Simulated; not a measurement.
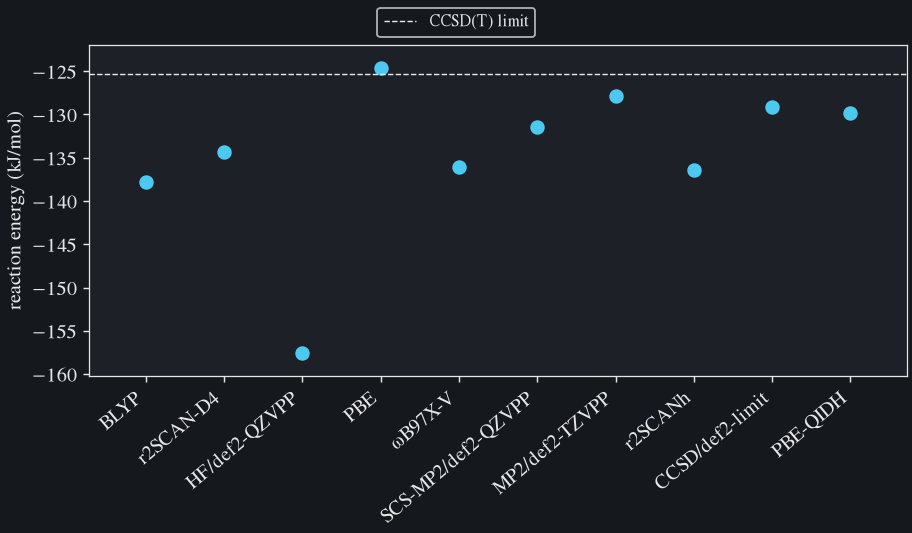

Electronic reaction energy of CH₃B₂Cl₂N (ClB(Cl)B1CN1) + HF (F) → BCl₂F (FB(Cl)Cl) + CH₄BN (B1CN1) (SMILES in brackets) at several levels (functionals in def2-TZVPP unless a basis is named), isolated molecules at PBE0-D4 triple-zeta geometries, minima by their frequencies, no zero-point or thermal terms. The line is frozen-core CCSD(T) at the basis limit (MP2 extrapolated from triple and quadruple zeta, plus CCSD(T) less MP2 in a smaller set). PBE-QIDH holds a correlation term that converges slowly with the basis, so part of the distance to the limit is basis error. No dispersion term is added to BLYP, PBE, r2SCANh and PBE-QIDH. The distance of SCS-MP2/def2-QZVPP and MP2/def2-TZVPP to the limit includes basis error.

What do zero-point energy and temperature add?

Zero-point change 2.7 kJ/mol; at 298.15 K and 1 bar the CCSD(T) limit plus thermal terms gives an enthalpy of reaction of −127.5 and a free energy of −127.4 kJ/mol (harmonic PBE0-D4 modes, ideal gas).

Which level comes closest to the line (CCSD(T) limit), and which misses most?

Closest PBE (−124.6 kJ/mol), against −125.3 kJ/mol; farthest HF/def2-QZVPP (−157.6 kJ/mol).

Known limits of this run: one conformer of each flexible molecule.
